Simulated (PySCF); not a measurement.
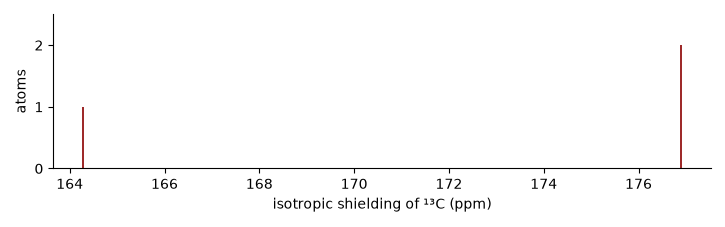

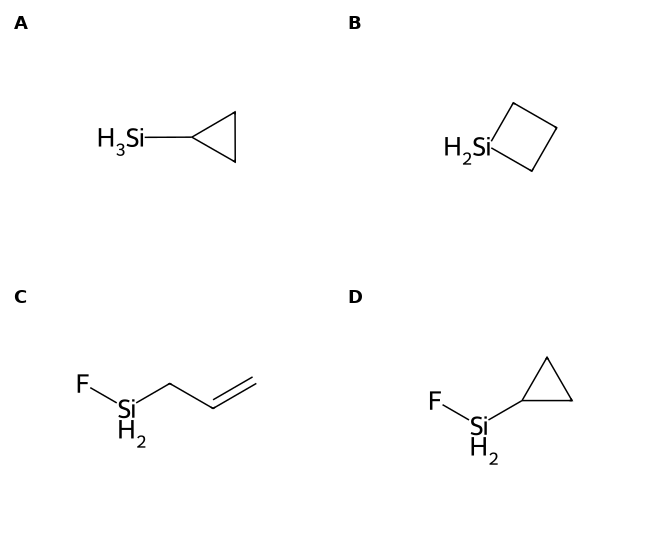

The sticks are computed shieldings of one of the molecules, for one fixed geometry (GFN2-xTB) with near-equal lines merged to their mean. Low shielding means a high chemical shift. Method: GIAO PBE0/pcSseg-1 NMR shielding, non-relativistic, gas phase (PySCF 2.14.0).

Which molecule gives this pattern?

B, `C1C[SiH2]C1`. Its 3 C atoms give lines at 164.3, 176.9 (2 atoms) ppm.

The geometry is semi-empirical. Around Si such bond lengths and angles can be off by a tenth of an ångström or more and by several degrees, and values that hang on the shape move with them.

Cost: 4 timed runs behind this (PBE0/pcSseg-1 NMR shielding; inputs of 12 atoms) took 7.8 to 9.7 s of wall time each, on one thread (processor not recorded).
